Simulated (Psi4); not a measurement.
# Excited-state calculation, with input and output: H2

System: H2, SMILES [H][H].
Method: TDA (BHLYP)/def2-TZVP, RKS (Psi4 1.11).

The geometry comes from this level: PBE0-D4/def2-TZVP.

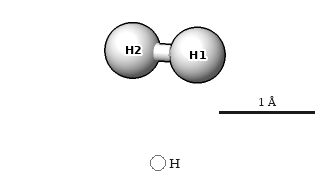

The structure (ball-and-stick view, seen at an oblique angle; atoms are numbered from 1 in the order of the input).

**The input (h2.py)**
```python
import psi4

psi4.set_memory(1600000000)
psi4.set_num_threads(1)
psi4.set_output_file('run.log', False)

geom = psi4.geometry("""
0 1
H      0.60338955    -0.18746083     0.31274967
H     -0.60338955     0.18746083    -0.31274967
units au
symmetry c1
""")

psi4.set_options({
    'basis': 'def2-TZVP',
    'puream': True,
    'scf_type': 'pk',
    'dft_radial_points': 99,
    'dft_spherical_points': 590,
    'save_jk': True,
})

from psi4.driver.procrouting.response.scf_response import tdscf_excitations
energy_value, wavefunction = psi4.energy("bhhlyp", molecule=geom, return_wfn=True)
states = tdscf_excitations(wavefunction, states=2, tda=True)
for k, s in enumerate(states, 1):
    print(f"root {k}: {s['EXCITATION ENERGY'] * 27.211386:.4f} eV  f = {s['OSCILLATOR STRENGTH (LEN)']:.4f}  {s['SYMMETRY']}")
print('E =', round(energy_value, 9))
for k, v in sorted(psi4.core.scalar_variables().items()):
    print(f'{k:45s} {v:18.10f}')
```

Run as:
```bash
python h2.py
```

**The program's output**
```
:18:42:54,64 INFO     [psi4.driver.driver:534] Return energy(): -1.1696519331053623

    h
    h
    h

    -----------------------------------------------------------------------

    Memory:     1.5 GiB
    Threads:    1
                ecpint, einsums, f̶o̶r̶t̶e̶, gauxc, gcp, g̶d̶m̶a̶, geometric, g̶p̶u̶_̶d̶f̶c̶c̶,
                i̶n̶t̶e̶g̶r̶a̶t̶o̶r̶x̶x̶, i̶p̶i̶, libefp, m̶d̶i̶, m̶p̶2̶d̶, m̶r̶c̶c̶, ooo,
                o̶p̶e̶n̶f̶e̶r̶m̶i̶o̶n̶p̶s̶i̶4̶, pcmsolver, p̶s̶i̶4̶f̶o̶c̶k̶c̶i̶, p̶s̶i̶x̶a̶s̶,
                p̶y̶e̶i̶n̶s̶u̶m̶s̶, r̶e̶s̶p̶, s̶i̶m̶i̶n̶t̶, s̶n̶s̶m̶p̶2̶,
                v̶2̶r̶d̶m̶_̶c̶a̶s̶s̶c̶f̶

   => Loading Basis Set <=

    Name: DEF2-TZVP
    Role: ORBITAL
    Keyword: BASIS

         ---------------------------------------------------------
                                   SCF
                              RKS Reference
                        1 Threads,   1525 MiB Core
         ---------------------------------------------------------

  ==> Geometry <==

    Molecular point group: c1
    Full point group: D_inf_h

    Geometry (in Bohr), charge = 0, multiplicity = 1:

       Center              X                  Y                   Z               Mass
    ------------   -----------------  -----------------  -----------------  -----------------
         H            0.705005580062    -0.000000000000     0.000000000000     1.007825032230
         H           -0.705005580062     0.000000000000    -0.000000000000     1.007825032230

  Running in c1 symmetry.

  Rotational constants: A = ************  B =     60.08886  C =     60.08886 [cm^-1]
  Rotational constants: A = ************  B = 1801418.78914  C = 1801418.78914 [MHz]
  Nuclear repulsion =    0.709214244738328

  Charge       = 0
  Multiplicity = 1
  Electrons    = 2
  Nalpha       = 1
  Nbeta        = 1

  ==> Algorithm <==

  SCF Algorithm Type is PK.
  DIIS enabled.
  MOM disabled.
  Fractional occupation disabled.
  Guess Type is SAD.
  Energy threshold   = 1.00e-06
  Density threshold  = 1.00e-06
  Integral threshold = 1.00e-12

  ==> Primary Basis <==

  Basis Set: DEF2-TZVP
    Blend: DEF2-TZVP
    Number of shells: 8
    Number of basis functions: 12
    Number of Cartesian functions: 12
    Spherical Harmonics?: true
    Max angular momentum: 1

  ==> DFT Potential <==

   => LibXC <=

    Version 7.1.2

   => Composite Functional: BHANDHLYP <=

    BHandHLYP Hyb-GGA Exchange-Correlation Functional

    Defined through Gaussian implementation.

    Deriv               =              1
    GGA                 =           TRUE
    Meta                =          FALSE

    Exchange Hybrid     =           TRUE
    MP2 Hybrid          =          FALSE

   => Exchange Functionals <=

    0.5000         Becke 88

   => Exact (HF) Exchange <=

    0.5000               HF

   => Correlation Functionals <=

    1.0000   Lee, Yang & Parr

   => LibXC Density Thresholds  <==

    XC_HYB_GGA_XC_BHANDHLYP:  1.00E-15

   => Molecular Quadrature <=

    Radial Scheme          =       TREUTLER
    Pruning Scheme         =           NONE
    Nuclear Scheme         =       TREUTLER

    Blocking Scheme        =         OCTREE
    BS radius alpha        =              1
    Pruning alpha          =              1
    Radial Points          =             99
    Spherical Points       =            590
    Total Points           =         114122
    Total Blocks           =            904
    Max Points             =            256
    Max Functions          =             12
    Weights Tolerance      =       1.00E-15

  ==> Integral Setup <==

  Using in-core PK algorithm.
   Calculation information:
      Number of atoms:                   2
      Number of AO shells:               8
      Number of primitives:             12
      Number of atomic orbitals:        12
      Number of basis functions:        12

      Integral cutoff                 1.00e-12
      Number of threads:                 1

  Performing in-core PK
  Using 6162 doubles for integral storage.
  We computed 666 shell quartets total.
  Whereas there are 666 unique shell quartets.

  ==> DiskJK: Disk-Based J/K Matrices <==

    J tasked:                  Yes
    K tasked:                  Yes
    wK tasked:                  No
    Memory [MiB]:             1103
    Schwarz Cutoff:          1E-12

  Cached 100.0% of DFT collocation blocks in 0.040 [GiB].

  Minimum eigenvalue in the overlap matrix is 1.8618127072E-02.
  Reciprocal condition number of the overlap matrix is 4.6318221445E-03.
    Using symmetric orthogonalization.

  ==> Pre-Iterations <==

  SCF Guess: Superposition of Atomic Densities via on-the-fly atomic UHF (no occupation information).

   -------------------------
    Irrep   Nso     Nmo
   -------------------------
     A         12      12
   -------------------------
    Total      12      12
   -------------------------

  ==> Iterations <==

                        Total Energy        Delta E     RMS |[F,P]|

   @RKS iter SAD:    -0.90962684611988   -9.09627e-01   0.00000e+00
   @RKS iter   1:    -1.16900414563446   -2.59377e-01   2.92975e-03 DIIS/ADIIS
   @RKS iter   2:    -1.16964952412903   -6.45378e-04   1.19485e-04 DIIS/ADIIS
   @RKS iter   3:    -1.16965192057166   -2.39644e-06   1.25978e-05 DIIS
   @RKS iter   4:    -1.16965193310536   -1.25337e-08   1.74668e-08 DIIS
  Energy and wave function converged.

  ==> Post-Iterations <==

   Electrons on quadrature grid:
      Ntotal   =    2.0000000000 ; deviation = 1.933e-11

    Orbital Energies [Eh]
    ---------------------

    Doubly Occupied:

       1A     -0.499694

    Virtual:

       2A      0.094010     3A      0.233688     4A      0.531629
       5A      1.255053     6A      1.255053     7A      1.709520
       8A      2.037954     9A      2.037954    10A      2.102205
      11A      2.538465    12A      3.539680

    Final Occupation by Irrep:
              A
    DOCC [     1 ]
    NA   [     1 ]
    NB   [     1 ]

  @RKS Final Energy:    -1.16965193310536

   => Energetics <=

    Nuclear Repulsion Energy =              0.7092142447383283
    One-Electron Energy =                  -2.4976862150329708
    Two-Electron Energy =                   0.9844144467805986
    DFT Exchange-Correlation Energy =      -0.3655944095913185
    Empirical Dispersion Energy =           0.0000000000000000
    VV10 Nonlocal Energy =                  0.0000000000000000
    Total Energy =                         -1.1696519331053623

Computation Completed

Properties will be evaluated at   0.000000,   0.000000,   0.000000 [a0]

Properties computed using the SCF density matrix

 Multipole Moments:

 ------------------------------------------------------------------------------------
     Multipole            Electronic (a.u.)      Nuclear  (a.u.)        Total (a.u.)
 ------------------------------------------------------------------------------------

 L = 1.  Multiply by 2.5417464519 to convert [e a0] to [Debye]
 Dipole X            :         -0.0000000            0.0000000           -0.0000000
 Dipole Y            :          0.0000000            0.0000000            0.0000000
 Dipole Z            :         -0.0000000            0.0000000           -0.0000000
 Magnitude           :                                                    0.0000000

 ------------------------------------------------------------------------------------

	total time  =          2 seconds =       0.03 minutes

******************************************************************************************
**********                               WARNING                                **********
**********       The names of excited state variables changed between 1.5       **********
**********     and 1.6. For a quick solution, remove the symmetry specifier     **********
**********   from the variable name. For full details, see 'Notes on Psivars'   **********
**********                        in the documentation.                         **********
******************************************************************************************

         ---------------------------------------------------------
                         TDSCF excitation energies
         ---------------------------------------------------------

  ==> Options <==

     Residual threshold  : 1.0000e-04
     Initial guess       : denominators
     Reference           : RHF
     Solver type         : TDA (Davidson)

  ==> Requested Excitations <==

      2 singlet states with A symmetry

  ==> Seeking the lowest 2 singlet states with A symmetry

                         Generalized Davidson Solver

  ==> Options <==

    Max number of iterations        = 60
    Eigenvector tolerance           = 1.0000e-04
    Max number of expansion vectors = 400

  => Iterations <=
                           Max[D[value]]     Max[|R|]   # vectors
  DavidsonSolver iter   1:   6.47805e-01  3.64961e-02      8
  DavidsonSolver iter   2:   6.40703e-04  3.71123e-04     10
  DavidsonSolver iter   3:   4.47984e-08  8.88412e-16     11      Converged

******************************************************************************************
**********                               WARNING                                **********
**********  Length-gauge rotatory strengths are **NOT** gauge-origin invariant  **********
******************************************************************************************

                                    Excitation Energy         Total Energy        Oscillator Strength             Rotatory Strength
     #   Sym: GS->ES (Trans)        au              eV              au          au (length)    au (velocity)    au (length)    au (velocity)
    ---- -------------------- --------------- --------------- --------------- --------------- --------------- --------------- ---------------
     1        A->A (1 A)       0.48971         13.32576       -0.67994         0.5500          0.3694         -0.0000          0.0000
     2        A->A (1 A)       0.64776         17.62647       -0.52189         0.0000          0.0000          0.0000          0.0000

Contributing excitations
Only contributions with abs(coeff) > 1.00e-01 will be printed:

Excited State    1 (1 A):   0.48971 au   93.04 nm f = 0.5500
  Sums of squares: Xssq =  1.000000e+00
      1a  ->   2a     0.997844 (99.569%)

Excited State    2 (1 A):   0.64776 au   70.34 nm f = 0.0000
  Sums of squares: Xssq =  1.000000e+00
      1a  ->   3a     0.999688 (99.938%)

******************************************************************************************
**********                               WARNING                                **********
**********       The names of excited state variables changed between 1.5       **********
**********     and 1.6. For a quick solution, remove the symmetry specifier     **********
**********   from the variable name. For full details, see 'Notes on Psivars'   **********
**********                        in the documentation.                         **********
******************************************************************************************
```

**Standard output**
```
root 1: 13.3258 eV  f = 0.5500  A
root 2: 17.6265 eV  f = 0.0000  A
E = -1.169651933
CURRENT ENERGY                                     -1.1696519331
CURRENT REFERENCE ENERGY                           -1.1696519331
DD SOLVATION ENERGY                                 0.0000000000
DFT FUNCTIONAL TOTAL ENERGY                        -1.1696519331
DFT TOTAL ENERGY                                   -1.1696519331
DFT VV10 ENERGY                                     0.0000000000
DFT XC ENERGY                                      -0.3655944096
GRID ELECTRONS ALPHA                                1.0000000000
GRID ELECTRONS BETA                                 1.0000000000
GRID ELECTRONS TOTAL                                2.0000000000
NUCLEAR REPULSION ENERGY                            0.7092142447
ONE-ELECTRON ENERGY                                -2.4976862150
PCM POLARIZATION ENERGY                             0.0000000000
PE ENERGY                                           0.0000000000
SCF ITERATION ENERGY                               -1.1696519331
SCF ITERATIONS                                      4.0000000000
SCF TOTAL ENERGY                                   -1.1696519331
TWO-ELECTRON ENERGY                                 0.9844144468
XC GRID RADIAL POINTS                              99.0000000000
XC GRID SPHERICAL POINTS                          590.0000000000
XC GRID TOTAL POINTS                           114122.0000000000
```

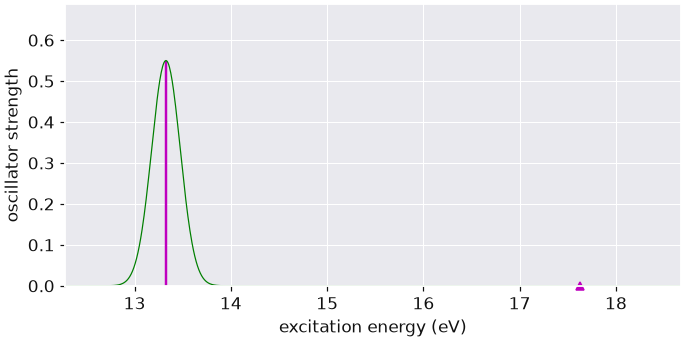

Computed excitations as sticks (degenerate states added up, dark ones marked on the axis), with a Gaussian envelope of 0.35 eV full width at half maximum, scaled to the tallest. Of the 2 states the lowest lies at 13.33 eV (f = 0.550); the strongest line is at 13.33 eV, or 93 nm (f = 0.550).

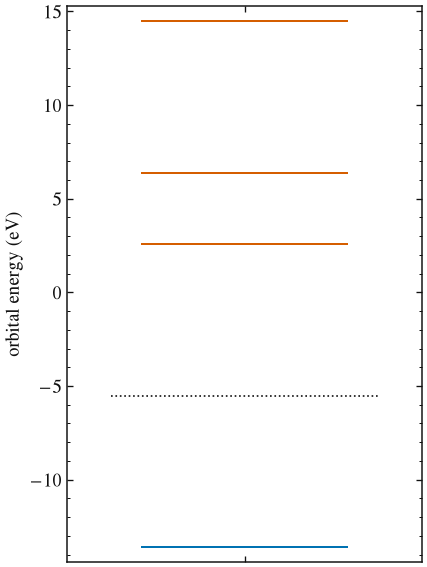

Orbital energies near the frontier; the dotted line parts filled from empty levels, and levels within 0.02 eV of each other stand side by side. Highest filled −13.60 eV, lowest empty 2.56 eV, 16.16 eV apart.

**Results in brief**

| quantity | value |
| --- | --- |
| outcome | converged |
| total energy | −1.169652 hartree |
| basis functions | 12 |
| HOMO | −13.60 eV |
| LUMO | 2.56 eV |
| dipole moment | 0.00 D |
| lowest excitation | 13.33 eV |
| hardware | 1 thread of Intel Xeon (Sapphire Rapids), 64 GiB of memory available, shared host |
| wall time | 3.6 s |
| peak memory | 0.24 GiB |
